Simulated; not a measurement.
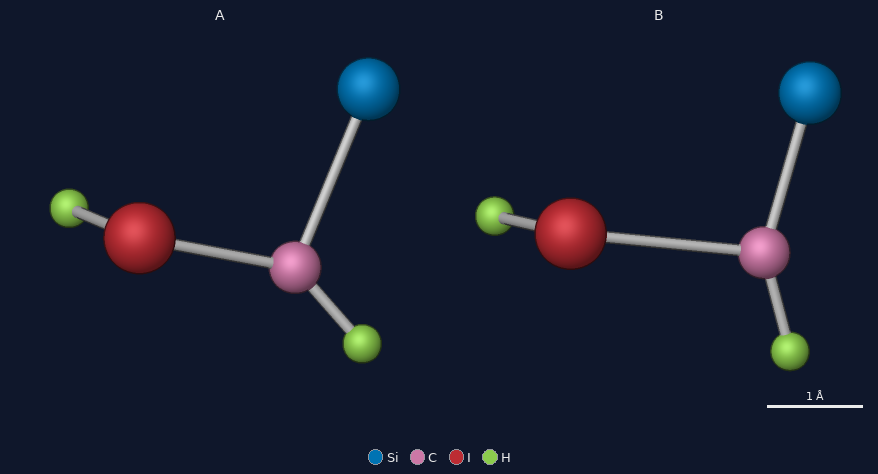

Two geometries of CH₂ISi (charge +1), drawn at one scale. One is the start of a relaxation, the other its converged end. A ball-and-stick model, seen face on.

Level of theory: RKS PBE-D4/def2-SVP. Settings: force threshold 0.03 eV/Å; at most 250 steps.

Q: Which of the two is the end point?

A: Structure B is the relaxed one. The C atom moves most after the best rigid fit: 0.35 Å. Largest moves by element: C 0.35 Å, H 0.16 Å, I 0.10 Å, Si 0.07 Å. Among the contacts that change: C–I 1.787 → 2.127 Å, C–Si 2.037 → 1.762 Å, H–I 1.700 → 1.680 Å, C–H 1.089 → 1.104 Å. Bond angles that change, for instance: Si–C–H 116.8° → 149.1°, I–C–H 142.0° → 112.8°, C–I–H 96.5° → 103.0°. After 11 geometry steps the energy has fallen by 2.108 eV. The largest force component goes from 8.5 to 0.012 eV/Å.

Time and hardware: the run behind this (5 atoms in its input) took 14 s on 2 threads of Arm Neoverse V1. The host was shared, so the time is rough. The program was a development build.
